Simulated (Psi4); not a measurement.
## HfCl4: single-point calculation

The run: single-point calculation of HfCl4, multiplicity 3. Method and program: CAM-B3LYP/def2-SVP, UKS (Psi4 1.11).

The run did not end well. The geometry is that of the parent species in another charge or spin state. The geometry comes from this level: PBE0-D4/def2-TZVP.

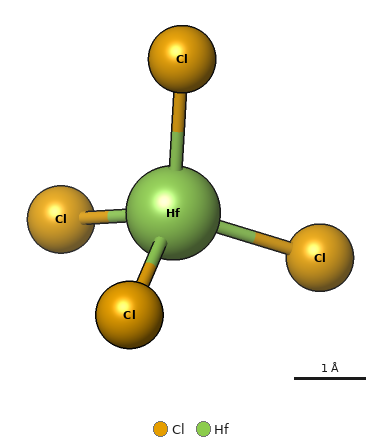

**Figure 1.** The structure (ball-and-stick view, seen at a tilt). Sticks mark near contacts. Bond lengths as drawn: Cl–Hf 2.32 Å.

Input (input.dat)
```
memory 2200 mb

molecule molecule1 {
  0 3
  Cl    -0.049920    -0.218520     2.307050
  Hf     0.000120    -0.000030     0.000030
  Cl     1.506260    -1.521760    -0.888040
  Cl    -2.112190    -0.411630    -0.860750
  Cl     0.655730     2.151940    -0.558290
  symmetry c1
  no_reorient
  no_com
}

set {
  reference            uks
  puream               true
  e_convergence        1e-09
  d_convergence        1e-08
  scf_type             pk
  dft_radial_points    99
  dft_spherical_points 590
  maxiter              100
}

e_tot, wfn = energy("cam-b3lyp/def2-SVP", return_wfn=True)
```

Launch command:
```bash
psi4 input.dat output.dat -n 1
```

Output
```
Psi4 1.11 release

   => Loading Basis Set <=

    Name: DEF2-SVP
    Role: ORBITAL
    Keyword: BASIS

    !!!  WARNING: ECP capability is in beta. Please check occupations closely.  !!!

         ---------------------------------------------------------
                                   SCF
                              UKS Reference
                        1 Threads,   2098 MiB Core
         ---------------------------------------------------------

  ==> Geometry <==

    Molecular point group: c1
    Full point group: C1

    Geometry (in Angstrom), charge = 0, multiplicity = 3:

       Center              X                  Y                   Z               Mass
    ------------   -----------------  -----------------  -----------------  -----------------
         CL          -0.049920000000    -0.218520000000     2.307050000000    34.968852682000
         HF           0.000120000000    -0.000030000000     0.000030000000   179.946557000000
         CL           1.506260000000    -1.521760000000    -0.888040000000    34.968852682000
         CL          -2.112190000000    -0.411630000000    -0.860750000000    34.968852682000
         CL           0.655730000000     2.151940000000    -0.558290000000    34.968852682000

  Running in c1 symmetry.

  Rotational constants: A =      0.03365  B =      0.03365  C =      0.03365 [cm^-1]
  Rotational constants: A =   1008.84222  B =   1008.77694  C =   1008.66601 [MHz]
  Nuclear repulsion =  428.719924123806152

  Charge       = 0
  Multiplicity = 3
  Electrons    = 80
  Nalpha       = 41
  Nbeta        = 39

  ==> Algorithm <==

  SCF Algorithm Type is PK.
  DIIS enabled.
  MOM disabled.
  Fractional occupation disabled.
  Guess Type is SAD.
  Energy threshold   = 1.00e-09
  Density threshold  = 1.00e-08
  Integral threshold = 1.00e-12

  ==> Primary Basis <==

  Basis Set: DEF2-SVP
    Blend: DEF2-SVP
    Number of shells: 44
    Number of basis functions: 104
    Number of Cartesian functions: 113
    Spherical Harmonics?: true
    Max angular momentum: 3

  Core potential: DEF2-SVP
    Number of shells: 4
    Number of ECP primitives: 10
    Number of ECP core electrons: 60
    Max angular momentum: 3

  ==> DFT Potential <==

   => LibXC <=

    Version 7.1.2

   => Composite Functional: CAM-B3LYP <=

    CAM-B3LYP Hyb-GGA Exchange-Correlation Functional

    Deriv               =              1
    GGA                 =           TRUE
    Meta                =          FALSE

    Exchange Hybrid     =           TRUE
    MP2 Hybrid          =          FALSE

   => Exchange Functionals <=

    0.3500         Becke 88 [omega = 0.3300]
    0.4600   Short-range recipe for B88 functional - erf [omega = 0.3300]

   => Exact (HF) Exchange <=

    0.4600            HF,LR [omega = 0.3300]
    0.1900               HF

   => Correlation Functionals <=

    0.1900   Vosko, Wilk & Nusair (VWN5)
    0.8100   Lee, Yang & Parr

   => LibXC Density Thresholds  <==

    XC_HYB_GGA_XC_CAM_B3LYP:  1.00E-14

   => Molecular Quadrature <=

    Radial Scheme          =       TREUTLER
    Pruning Scheme         =           NONE
    Nuclear Scheme         =       TREUTLER

    Blocking Scheme        =         OCTREE
    BS radius alpha        =              1
    Pruning alpha          =              1
    Radial Points          =             99
    Spherical Points       =            590
    Total Points           =         278603
    Total Blocks           =           2229
    Max Points             =            255
    Max Functions          =             92
    Weights Tolerance      =       1.00E-15

  ==> Integral Setup <==

  Using in-core PK algorithm.
   Calculation information:
      Number of atoms:                   5
      Number of AO shells:              44
      Number of primitives:             91
      Number of atomic orbitals:       113
      Number of basis functions:       104

      Integral cutoff                 1.00e-12
      Number of threads:                 1

  Performing in-core PK
  Using 44725590 doubles for integral storage.
  We computed 347504 shell quartets total.
  Whereas there are 490545 unique shell quartets.

  Computing range-separated integrals for PK
  We computed 347504 wK shell quartets total.
  Whereas there are 490545 wK unique shell quartets.

  ==> DiskJK: Disk-Based J/K Matrices <==

    J tasked:                  Yes
    K tasked:                  Yes
    wK tasked:                 Yes
    Omega:               3.300E-01
    Memory [MiB]:             1046
    Schwarz Cutoff:          1E-12

  Cached 100.0% of DFT collocation blocks in 0.515 [GiB].

  Minimum eigenvalue in the overlap matrix is 9.2711722332E-03.
  Reciprocal condition number of the overlap matrix is 2.3937337715E-03.
    Using symmetric orthogonalization.

  ==> Pre-Iterations <==

  SCF Guess: Superposition of Atomic Densities via on-the-fly atomic UHF (no occupation information).

   -------------------------
    Irrep   Nso     Nmo
   -------------------------
     A        104     104
   -------------------------
    Total     104     104
   -------------------------

  ==> Iterations <==

                        Total Energy        Delta E     RMS |[F,P]|

   @UKS iter SAD: -1888.07690566919814   -1.88808e+03   0.00000e+00
   @UKS iter   1: -1888.25865601857458   -1.81750e-01   3.48105e-03 ADIIS/DIIS
   @UKS iter   2: -1888.26576234334198   -7.10632e-03   3.49696e-03 ADIIS/DIIS
   @UKS iter   3: -1888.33545955044019   -6.96972e-02   7.73533e-04 ADIIS/DIIS
   @UKS iter   4: -1888.33980639808397   -4.34685e-03   2.59397e-04 ADIIS/DIIS
   @UKS iter   5: -1888.34050196187309   -6.95564e-04   1.14433e-04 ADIIS/DIIS
   @UKS iter   6: -1888.34078575806529   -2.83796e-04   7.55109e-05 DIIS
   @UKS iter   7: -1888.34105545890156   -2.69701e-04   4.96636e-05 DIIS
   @UKS iter   8: -1888.34132718517367   -2.71726e-04   4.68393e-05 DIIS
   @UKS iter   9: -1888.34151738876722   -1.90204e-04   2.89790e-05 DIIS
[... 81 lines of further cycles ...]
   @UKS iter  91: -1888.34245718880607    6.25300e-08   4.58228e-07 DIIS
   @UKS iter  92: -1888.34245670306950    4.85737e-07   5.65754e-07 DIIS
   @UKS iter  93: -1888.34245660786200    9.52075e-08   4.77337e-07 DIIS
   @UKS iter  94: -1888.34245667261621   -6.47542e-08   4.11502e-07 DIIS
   @UKS iter  95: -1888.34245635226171    3.20355e-07   4.33840e-07 DIIS
   @UKS iter  96: -1888.34245642582346   -7.35618e-08   4.09236e-07 DIIS
   @UKS iter  97: -1888.34245636926062    5.65628e-08   5.16756e-07 DIIS
   @UKS iter  98: -1888.34245639416918   -2.49086e-08   5.12507e-07 DIIS
   @UKS iter  99: -1888.34245628947838    1.04691e-07   5.37992e-07 DIIS
   @UKS iter 100: -1888.34245643446866   -1.44990e-07   4.52600e-07 DIIS

PsiException: Could not converge SCF iterations in 100 iterations.

  Failed to converge.

psi4.driver.p4util.exceptions.SCFConvergenceError: Could not converge SCF iterations in 100 iterations.

Printing out the relevant lines from the Psithon --> Python processed input file:
    core.set_global_option("D_CONVERGENCE", 1e-08)
    core.set_global_option("SCF_TYPE", "pk")
    core.set_global_option("DFT_RADIAL_POINTS", 99)
    core.set_global_option("DFT_SPHERICAL_POINTS", 590)
    core.set_global_option("MAXITER", 100)
--> e_tot, wfn = energy("cam-b3lyp/def2-SVP", return_wfn=True)

!-------------------------------------------------------!
!                                                       !
!  Could not converge SCF iterations in 100 iterations. !
!                                                       !
!-------------------------------------------------------!

    Psi4 run time: 0:01:30.62
```

Outcome

```tsv
quantity	value
outcome	not converged
hardware	1 thread of Intel Xeon (Granite Rapids), 32 GiB of memory available, shared host
wall time	92 s
peak memory	1.1 GiB
```

Diagnosis

The run did not converge: “Could not converge SCF iterations in 100 iterations.” Its last values are not results.
